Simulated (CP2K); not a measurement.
# Core excitations of 2-methylthiazole, part 2 of 3

Aim: the absorption lines of gas-phase 2-methylthiazole (C K edge), atom by atom, and how they depend on functional, basis and the core-level correction.

CP2K 2026.2; core excitations of 2-methylthiazole by linear-response TDDFT with core-valence separation.

So far. Step 2 (Relaxing the start structure): The optimisation converged. Bond lengths (Å): C1–C2 1.496, C2–N3 1.314, C2–S6 1.750, N3–C4 1.377, C4–C5 1.372, C5–S6 1.718, C–H 1.085 to 1.099.

## Step 4: GW2X correction, C K edge

Level of this step: core excitations by linear-response TDDFT with core-valence separation, all-electron GAPW, PBEh(45%), GW2X correction of the core level (CP2K).

Changed: GW2X switched on. The orbitals of the earlier run with this functional and basis are copied in, so most of the SCF is skipped.

File run.inp:

```
&GLOBAL
  PROJECT mol
  RUN_TYPE ENERGY
  PRINT_LEVEL LOW
  PREFERRED_DIAG_LIBRARY SCALAPACK
&END GLOBAL
&FORCE_EVAL
  &DFT
    BASIS_SET_FILE_NAME EMSL_BASIS_SETS
    POTENTIAL_FILE_NAME POTENTIAL
    AUTO_BASIS RI_XAS MEDIUM
    CHARGE 0
    &MGRID
      CUTOFF 300
      REL_CUTOFF 50
      NGRIDS 5
    &END MGRID
    &QS
      METHOD GAPW
    &END QS
    &POISSON
      PERIODIC NONE
      PSOLVER WAVELET
    &END POISSON
    &SCF
      SCF_GUESS RESTART
      EPS_SCF 1.0E-07
      MAX_SCF 60
    &END SCF
    &XC
      &XC_FUNCTIONAL
        &HYB_GGA_XC_PBEH
          _BETA 0.45
        &END HYB_GGA_XC_PBEH
      &END XC_FUNCTIONAL
      &HF
        FRACTION 0.45
        &MEMORY
          MAX_MEMORY 4800
        &END MEMORY
      &END HF
    &END XC
    &XAS_TDP
      &DONOR_STATES
        DEFINE_EXCITED BY_INDEX
        ATOM_LIST 1 2 4 5
        STATE_TYPES 1s 1s 1s 1s
        N_SEARCH 10
        LOCALIZE
      &END DONOR_STATES
      TAMM_DANCOFF T
      N_EXCITED 30
      GRID C 150 200
      &KERNEL
        RI_REGION 3
        &XC_FUNCTIONAL
          &HYB_GGA_XC_PBEH
            _BETA 0.45
          &END HYB_GGA_XC_PBEH
        &END XC_FUNCTIONAL
        &EXACT_EXCHANGE
          FRACTION 0.45
        &END EXACT_EXCHANGE
      &END KERNEL
      &GW2X
      &END GW2X
    &END XAS_TDP
    &LOCALIZE
    &END LOCALIZE
  &END DFT
  &SUBSYS
    &CELL
      ABC 14 14 14
      PERIODIC NONE
    &END CELL
    &TOPOLOGY
      &CENTER_COORDINATES
      &END CENTER_COORDINATES
    &END TOPOLOGY
    &COORD
      C     1.961940    0.013594    0.125668
      C     0.469396    0.025440    0.021007
      N    -0.314377   -0.921380    0.484379
      C    -1.638537   -0.635797    0.236723
      C    -1.883085    0.541303   -0.424291
      S    -0.395250    1.334848   -0.753481
      H     2.267997   -0.909669    0.630628
      H     2.335094    0.871102    0.703053
      H     2.436590    0.048029   -0.864857
      H    -2.404783   -1.334295    0.566225
      H    -2.834987    0.966825   -0.725056
    &END COORD
    &KIND C
      BASIS_SET aug-cc-pVDZ
      POTENTIAL ALL
    &END KIND
    &KIND N
      BASIS_SET aug-cc-pVDZ
      POTENTIAL ALL
    &END KIND
    &KIND S
      BASIS_SET aug-cc-pVDZ
      POTENTIAL ALL
    &END KIND
    &KIND H
      BASIS_SET aug-cc-pVDZ
      POTENTIAL ALL
    &END KIND
  &END SUBSYS
&END FORCE_EVAL
```

On the command line:

```console
> OMP_NUM_THREADS=2 cp2k.psmp -i run.inp -o run.out
```

Numbers of over 12 decimals in the logs are rounded to 6 here.

The log of the run:

```text
 [... SCF ...]
 Total energy:                                              -608.060925
 [...]
  # Start of calculations for donor state of type 1s for atom   2 of kind C
    The following localized MO(s) have been associated with the donor state(s)
    based on the overlap with the components of a minimal STO basis:
                                             Spin   MO index     overlap(sum)
                                                1          3          0.99259
    The next best overlap for spin 1 is 0.00000 for MO with index    1
    Mulliken population analysis retricted to the associated MO(s) yields:
                                                  Spin  MO index     charge
                                                     1         3      0.992
    - GW2X correction for donor MO with spin  1 and MO index    3:
                             iteration                convergence (eV)
                                     1                       11.587305
                                     2                        2.518834
                                     3                        0.044373
                                     4                        0.000012
      Final GW2X shift for this donor MO (eV):   4.950000
    Calculations done:
    First singlet XAS excitation energy (eV):                287.278893
    Ionization potentials for XPS (GW2X):                    292.981073
  # Start of calculations for donor state of type 1s for atom   4 of kind C
    The following localized MO(s) have been associated with the donor state(s)
    based on the overlap with the components of a minimal STO basis:
                                             Spin   MO index     overlap(sum)
                                                1          5          0.98980
    The next best overlap for spin 1 is 0.00000 for MO with index    1
    Mulliken population analysis retricted to the associated MO(s) yields:
                                                  Spin  MO index     charge
                                                     1         5      0.989
    - GW2X correction for donor MO with spin  1 and MO index    5:
                             iteration                convergence (eV)
[...]
Final GW2X shift for this donor MO (eV):   5.583425
    Calculations done:
    First singlet XAS excitation energy (eV):                287.769839
    Ionization potentials for XPS (GW2X):                    292.444000
  # Computing the RI 3-center Exchange integrals for batch    2(/   2) of 2 atoms of kind: C
  # Start of calculations for donor state of type 1s for atom   1 of kind C
    The following localized MO(s) have been associated with the donor state(s)
    based on the overlap with the components of a minimal STO basis:
                                             Spin   MO index     overlap(sum)
                                                1          6          0.99090
    The next best overlap for spin 1 is 0.00000 for MO with index    1
    Mulliken population analysis retricted to the associated MO(s) yields:
                                                  Spin  MO index     charge
                                                     1         6      0.991
    - GW2X correction for donor MO with spin  1 and MO index    6:
                             iteration                convergence (eV)
[...]
Final GW2X shift for this donor MO (eV):   6.289470
    Calculations done:
    First singlet XAS excitation energy (eV):                289.581244
    Ionization potentials for XPS (GW2X):                    292.540467
  # Start of calculations for donor state of type 1s for atom   5 of kind C
    The following localized MO(s) have been associated with the donor state(s)
    based on the overlap with the components of a minimal STO basis:
                                             Spin   MO index     overlap(sum)
                                                1          4          0.98681
    The next best overlap for spin 1 is 0.00000 for MO with index    1
    Mulliken population analysis retricted to the associated MO(s) yields:
                                                  Spin  MO index     charge
                                                     1         4      0.986
    - GW2X correction for donor MO with spin  1 and MO index    4:
                             iteration                convergence (eV)
[...]
3                        0.043708
                                     4                        0.000012
      Final GW2X shift for this donor MO (eV):   5.223294
    Calculations done:
    First singlet XAS excitation energy (eV):                287.120692
    Ionization potentials for XPS (GW2X):                    292.096676
  !===========================================================================!
  !     End of TDDFPT driven X-rays absorption spectroscopy calculations      !
  !===========================================================================!
 ENERGY| Total FORCE_EVAL ( QS ) energy [hartree]           -606.361429
```

It took 36 s on 2 threads of Arm Neoverse V2, shared host; peak memory 2.3 GiB; 62 s of CPU time.

The closing ENERGY line (-606.361 Ha) differs from the SCF total energy (-608.061 Ha); it is printed after the GW2X step and isn't used here.

Against PBEh(45%) in aug-cc-pVDZ, the leading lines move by +6.29 eV (C1, to 291.16), +4.95 eV (C2, to 287.28), +5.58 eV (C4, to 287.77) and +5.22 eV (C5, to 287.12).

```
atom  GW2X shift (eV)  core ionisation energy (eV)  leading line (eV)  term value (eV)
  C1             6.29                       292.54             291.16             1.38
  C2             4.95                       292.98             287.28             5.70
  C4             5.58                       292.44             287.77             4.67
  C5             5.22                       292.10             287.12             4.98
```

## Step 5: Another functional, C K edge

Changed: functional from PBEh(45%) to PBE.

File run.inp:

```
&GLOBAL
  PROJECT mol
  RUN_TYPE ENERGY
  PRINT_LEVEL LOW
  PREFERRED_DIAG_LIBRARY SCALAPACK
&END GLOBAL
&FORCE_EVAL
  &DFT
    BASIS_SET_FILE_NAME EMSL_BASIS_SETS
    POTENTIAL_FILE_NAME POTENTIAL
    AUTO_BASIS RI_XAS MEDIUM
    CHARGE 0
    &MGRID
      CUTOFF 300
      REL_CUTOFF 50
      NGRIDS 5
    &END MGRID
    &QS
      METHOD GAPW
    &END QS
    &POISSON
      PERIODIC NONE
      PSOLVER WAVELET
    &END POISSON
    &SCF
      SCF_GUESS ATOMIC
      EPS_SCF 1.0E-07
      MAX_SCF 60
    &END SCF
    &XC
      &XC_FUNCTIONAL
        &PBE
        &END PBE
      &END XC_FUNCTIONAL
    &END XC
    &XAS_TDP
      &DONOR_STATES
        DEFINE_EXCITED BY_INDEX
        ATOM_LIST 1 2 4 5
        STATE_TYPES 1s 1s 1s 1s
        N_SEARCH 10
        LOCALIZE
      &END DONOR_STATES
      TAMM_DANCOFF T
      N_EXCITED 30
      GRID C 150 200
      &KERNEL
        RI_REGION 3
        &XC_FUNCTIONAL
          &PBE
          &END PBE
        &END XC_FUNCTIONAL
      &END KERNEL
    &END XAS_TDP
    &LOCALIZE
    &END LOCALIZE
  &END DFT
  &SUBSYS
    &CELL
      ABC 14 14 14
      PERIODIC NONE
    &END CELL
    &TOPOLOGY
      &CENTER_COORDINATES
      &END CENTER_COORDINATES
    &END TOPOLOGY
    &COORD
      C     1.961940    0.013594    0.125668
      C     0.469396    0.025440    0.021007
      N    -0.314377   -0.921380    0.484379
      C    -1.638537   -0.635797    0.236723
      C    -1.883085    0.541303   -0.424291
      S    -0.395250    1.334848   -0.753481
      H     2.267997   -0.909669    0.630628
      H     2.335094    0.871102    0.703053
      H     2.436590    0.048029   -0.864857
      H    -2.404783   -1.334295    0.566225
      H    -2.834987    0.966825   -0.725056
    &END COORD
    &KIND C
      BASIS_SET aug-cc-pVDZ
      POTENTIAL ALL
    &END KIND
    &KIND N
      BASIS_SET aug-cc-pVDZ
      POTENTIAL ALL
    &END KIND
    &KIND S
      BASIS_SET aug-cc-pVDZ
      POTENTIAL ALL
    &END KIND
    &KIND H
      BASIS_SET aug-cc-pVDZ
      POTENTIAL ALL
    &END KIND
  &END SUBSYS
&END FORCE_EVAL
```

The log of the run:

```text
 [... SCF ...]
 Total energy:                                              -607.971462
 [...]
  # Start of calculations for donor state of type 1s for atom   2 of kind C
    The following localized MO(s) have been associated with the donor state(s)
    based on the overlap with the components of a minimal STO basis:
                                             Spin   MO index     overlap(sum)
                                                1          3          0.98939
[...]
Mulliken population analysis retricted to the associated MO(s) yields:
                                                  Spin  MO index     charge
                                                     1         4      0.979
    Calculations done:
    First singlet XAS excitation energy (eV):                268.655043
  !===========================================================================!
  !     End of TDDFPT driven X-rays absorption spectroscopy calculations      !
  !===========================================================================!
 ENERGY| Total FORCE_EVAL ( QS ) energy [hartree]           -607.971462
```

Wall time 63 s (2 threads); peak memory 1.5 GiB; 1.7 min of CPU time.

Against PBEh(45%) in aug-cc-pVDZ, the leading lines move by -12.67 eV (C2, to 269.66) and -13.25 eV (C5, to 268.65); the strength of C2's goes from 0.0587 to 0.0250. For C1 and C4 the rule picks another line of the list in the two runs, so no shift is given. The next line of C2 over the strength cut lies 0.96 eV higher, against 2.79.

## Step 6: Another basis, C K edge

Changed: basis from aug-cc-pVDZ to pc-1.

File run.inp:

```
&GLOBAL
  PROJECT mol
  RUN_TYPE ENERGY
  PRINT_LEVEL LOW
  PREFERRED_DIAG_LIBRARY SCALAPACK
&END GLOBAL
&FORCE_EVAL
  &DFT
    BASIS_SET_FILE_NAME EMSL_BASIS_SETS
    POTENTIAL_FILE_NAME POTENTIAL
    AUTO_BASIS RI_XAS MEDIUM
    CHARGE 0
    &MGRID
      CUTOFF 300
      REL_CUTOFF 50
      NGRIDS 5
    &END MGRID
    &QS
      METHOD GAPW
    &END QS
    &POISSON
      PERIODIC NONE
      PSOLVER WAVELET
    &END POISSON
    &SCF
      SCF_GUESS ATOMIC
      EPS_SCF 1.0E-07
      MAX_SCF 60
    &END SCF
    &XC
      &XC_FUNCTIONAL
        &HYB_GGA_XC_PBEH
          _BETA 0.45
        &END HYB_GGA_XC_PBEH
      &END XC_FUNCTIONAL
      &HF
        FRACTION 0.45
        &MEMORY
          MAX_MEMORY 4800
        &END MEMORY
      &END HF
    &END XC
    &XAS_TDP
      &DONOR_STATES
        DEFINE_EXCITED BY_INDEX
        ATOM_LIST 1 2 4 5
        STATE_TYPES 1s 1s 1s 1s
        N_SEARCH 10
        LOCALIZE
      &END DONOR_STATES
      TAMM_DANCOFF T
      N_EXCITED 30
      GRID C 150 200
      &KERNEL
        RI_REGION 3
        &XC_FUNCTIONAL
          &HYB_GGA_XC_PBEH
            _BETA 0.45
          &END HYB_GGA_XC_PBEH
        &END XC_FUNCTIONAL
        &EXACT_EXCHANGE
          FRACTION 0.45
        &END EXACT_EXCHANGE
      &END KERNEL
    &END XAS_TDP
    &LOCALIZE
    &END LOCALIZE
  &END DFT
  &SUBSYS
    &CELL
      ABC 14 14 14
      PERIODIC NONE
    &END CELL
    &TOPOLOGY
      &CENTER_COORDINATES
      &END CENTER_COORDINATES
    &END TOPOLOGY
    &COORD
      C     1.961940    0.013594    0.125668
      C     0.469396    0.025440    0.021007
      N    -0.314377   -0.921380    0.484379
      C    -1.638537   -0.635797    0.236723
      C    -1.883085    0.541303   -0.424291
      S    -0.395250    1.334848   -0.753481
      H     2.267997   -0.909669    0.630628
      H     2.335094    0.871102    0.703053
      H     2.436590    0.048029   -0.864857
      H    -2.404783   -1.334295    0.566225
      H    -2.834987    0.966825   -0.725056
    &END COORD
    &KIND C
      BASIS_SET pc-1
      POTENTIAL ALL
    &END KIND
    &KIND N
      BASIS_SET pc-1
      POTENTIAL ALL
    &END KIND
    &KIND S
      BASIS_SET pc-1
      POTENTIAL ALL
    &END KIND
    &KIND H
      BASIS_SET pc-1
      POTENTIAL ALL
    &END KIND
  &END SUBSYS
&END FORCE_EVAL
```

The log of the run:

```text
 [... SCF ...]
 Total energy:                                              -607.974777
 [...]
  # Start of calculations for donor state of type 1s for atom   2 of kind C
    The following localized MO(s) have been associated with the donor state(s)
    based on the overlap with the components of a minimal STO basis:
                                             Spin   MO index     overlap(sum)
                                                1          3          0.99860
[...]
Mulliken population analysis retricted to the associated MO(s) yields:
                                                  Spin  MO index     charge
                                                     1         4      0.999
    Calculations done:
    First singlet XAS excitation energy (eV):                281.495115
  !===========================================================================!
  !     End of TDDFPT driven X-rays absorption spectroscopy calculations      !
  !===========================================================================!
 ENERGY| Total FORCE_EVAL ( QS ) energy [hartree]           -607.974777
```

Wall time 50 s (2 threads); peak memory 1.6 GiB.

Against PBEh(45%) in aug-cc-pVDZ, the leading lines move by +0.29 eV (C1, to 285.16), -0.40 eV (C2, to 281.93), -0.37 eV (C4, to 281.82) and -0.40 eV (C5, to 281.50); the strength of C1's goes from 0.0127 to 0.0164.

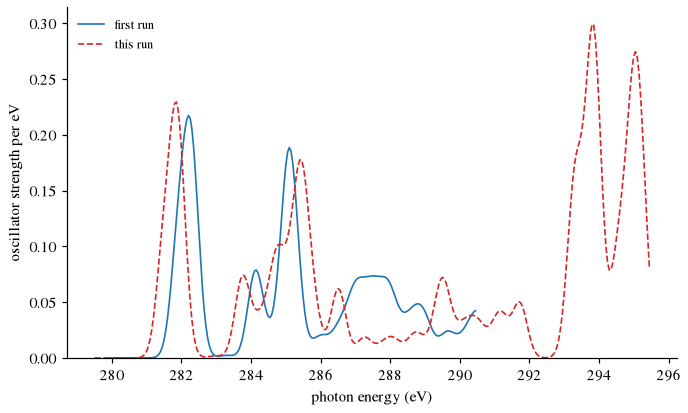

This run beside the first.

(Continued in part 3 of 3.)

[Banner, clock and machine lines of the logs are left out without a mark of their own.]

[Logs are printed without paths, hosts, clocks, repeated set-up lines and the standing remarks that a program may print on its own settings, such as how far it seeks lower states.]

[Hosts, paths, dates, database ids (printed as entryN), source tags and the programs' standing remarks are cut or masked in the printed files.]
